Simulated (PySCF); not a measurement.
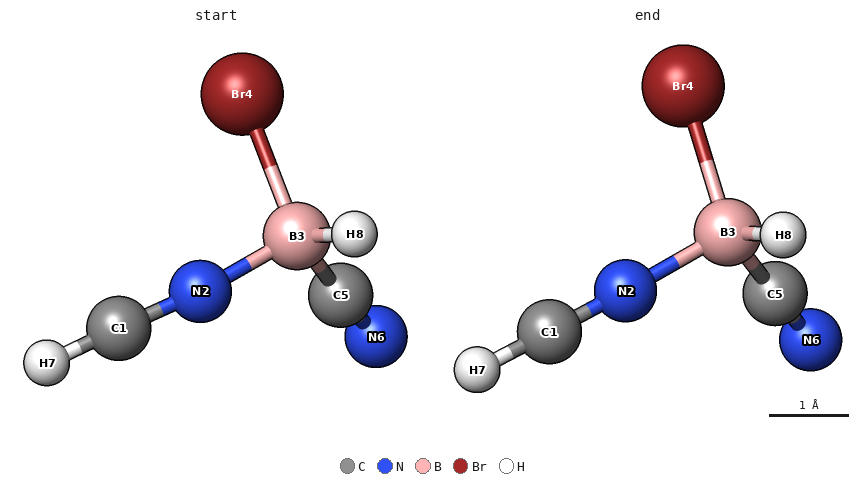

The structure of C2H2BBrN2 before (left) and after (right) a relaxation, at one scale.

A ball-and-stick model, seen at a tilt.

The start comes from GFN2-xTB. Its atoms were then displaced at random by about 0.01 Å.

Theory: PySCF, PBE0-D3(BJ)/def2-SVP geometry optimisation, gas phase. 

> What changed between the two?

After 6 geometry steps the energy has fallen by 4.49 kcal/mol. Br4 moves most after the best rigid fit: 0.15 Å. Largest moves by element: Br 0.15 Å, H 0.13 Å, N 0.10 Å, B 0.06 Å, C 0.05 Å. Some distances before and after: N2–B3 1.480 → 1.558 Å, C1–H7 1.041 → 1.082 Å, C1–N2 1.171 → 1.144 Å, B3–C5 1.545 → 1.570 Å. Among the angles between lasting bonds that change: C1–N2–B3 173.6° → 178.5°, N2–B3–Br4 102.0° → 105.5°, N2–B3–H8 107.6° → 105.1°. The run took 32 s on 1 thread of Arm Neoverse V2, with other jobs on the host.
